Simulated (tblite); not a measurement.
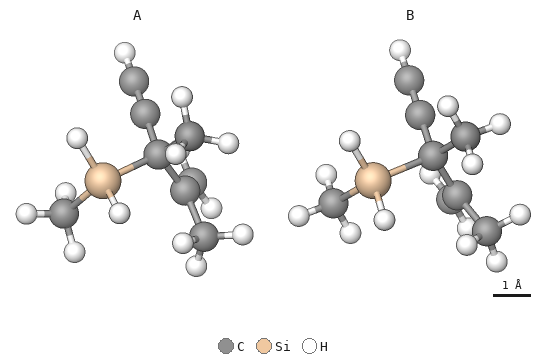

Two geometries of C8H14Si, drawn at one scale. One is the start of a relaxation, the other its converged end. A ball-and-stick model, seen at a tilt.

Method: tblite 0.8.0, GFN2-xTB geometry optimisation, gas phase. 

Question: Which of the two is the end point?

Answer: Structure B is the relaxed one. The largest move after the best rigid fit is that of an H atom, 0.89 Å. By element the largest moves are H 0.89 Å, C 0.60 Å, Si 0.10 Å. Near-neighbour distances that change, for instance: C–Si 1.877 → 1.937 Å, C–H 1.136 → 1.087 Å, C–Si 1.846 → 1.892 Å, H–Si 1.494 → 1.467 Å. Among the angles between lasting bonds that change: C–C–Si 105.1° → 110.1°, C–C–H 105.9° → 110.3°, C–C–C 120.9° → 116.6°. Among other motions, groups turn about C–C by about 35°, C–C by about 30°, C–C by about 20°. The energy falls by 62.3 kJ/mol in 191 geometry steps.

Run time: the GFN2-xTB geometry optimisation behind this (23 atoms in its input) took 3.3 s of wall time on one thread of Arm Neoverse N1, with a peak memory of 0.18 GiB. The host was shared with other jobs, which can slow a run.
